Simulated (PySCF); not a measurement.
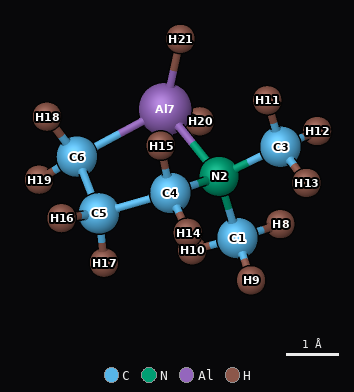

Starting structure of C5H14AlN. The picture is a ball-and-stick view, seen at a tilt.

The start comes from GFN2-xTB. Its atoms were then displaced at random by about 0.01 Å.

Level of theory: PBE0-D3(BJ)/def2-SVP geometry optimisation, gas phase in PySCF 2.14.0, density-fitted response routines.

```xyz
21

C     1.2158   -0.5617   -1.0977
N     0.6807    0.1141    0.0894
C     1.7632    0.6004    0.9029
C    -0.1447   -0.7684    0.8644
C    -1.4506   -1.1157    0.0798
C    -2.1071    0.2012   -0.4051
Al   -0.6236    1.5813   -0.5170
H     1.9536    0.1119   -1.5768
H     1.6465   -1.5005   -0.8516
H     0.3759   -0.6718   -1.8012
H     1.3705    1.1138    1.7915
H     2.3730    1.3218    0.3437
H     2.4072   -0.2028    1.2331
H     0.3504   -1.6746    1.1752
H    -0.4730   -0.2311    1.7681
H    -2.1122   -1.6664    0.7536
H    -1.1996   -1.7454   -0.7553
H    -2.7955    0.5525    0.3970
H    -2.7688   -0.0460   -1.2416
H     0.0220    2.0601   -1.8344
H    -0.5550    2.5495    0.7048
```

Predict the outcome.

Answer. The atom that moves furthest after the best rigid fit is H9 (0.32 Å). Largest moves by element: H 0.32 Å, C 0.16 Å, Al 0.05 Å, N 0.03 Å. Near-neighbour distances that change, for instance: Al7–H20 1.543 → 1.608 Å, Al7–H21 1.560 → 1.609 Å, N2–C4 1.436 → 1.483 Å, N2–Al7 2.055 → 2.100 Å. Bond angles that change, for instance: Al7–C6–H19 123.6° → 115.2°, N2–C4–H14 114.1° → 109.6°, C6–Al7–H20 124.3° → 120.4°. Over 12 geometry steps the energy falls by 27.2 kJ/mol.

The structure at the end:

```xyz
21

C     1.3030   -0.5567   -1.0809
N     0.6922    0.0881    0.0861
C     1.7351    0.6210    0.9652
C    -0.1929   -0.8520    0.8153
C    -1.4940   -1.0762    0.0554
C    -2.1572    0.2695   -0.2673
Al   -0.6564    1.5648   -0.5545
H     1.9111    0.1750   -1.6284
H     1.9390   -1.4044   -0.7692
H     0.5262   -0.9226   -1.7637
H     1.2731    1.1465    1.8110
H     2.3530    1.3411    0.4111
H     2.3840   -0.1884    1.3451
H     0.3541   -1.7913    1.0226
H    -0.4198   -0.3815    1.7859
H    -2.1289   -1.7479    0.6602
H    -1.2840   -1.6359   -0.8721
H    -2.7607    0.6039    0.5954
H    -2.8584    0.1687   -1.1109
H    -0.1359    1.8901   -2.0407
H    -0.4534    2.7106    0.5573
```

The end point in the same view:

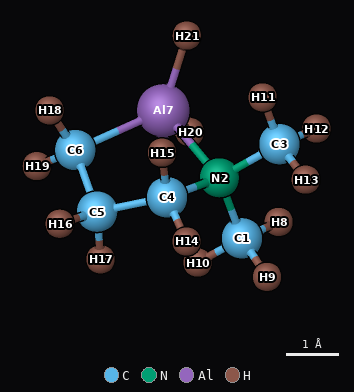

Time and hardware: the PBE0-D3(BJ)/def2-SVP geometry optimisation behind this (21 atoms in its input) took 7.6 min (wall time) on one thread of Intel Xeon at 2.5 GHz, with a peak memory of 0.78 GiB. The host was shared, so the time is rough.
